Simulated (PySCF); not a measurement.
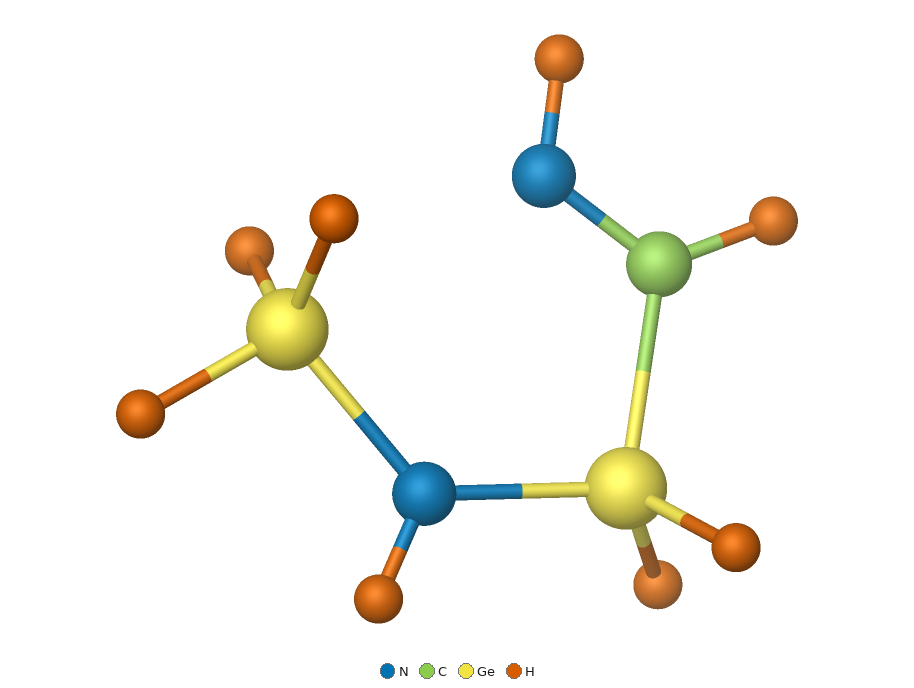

Geometry: an end point of a reaction path computed with GFN2-xTB. Properties computed with PBE0/pcSseg-1, gas phase (PySCF 2.14.0).

Give the dipole moment at this level.

2.51 D.

What is the HOMO energy (Kohn–Sham orbital)?

−6.72 eV.

Estimate the HOMO–LUMO gap.

5.80 eV.

Run time: the PBE0/pcSseg-1 NMR shielding run behind this (13 atoms in its input) needed 22 s on one thread of Intel Xeon Platinum 8488C, with a peak memory of 0.77 GiB. The host was shared with other jobs, which can slow a run.
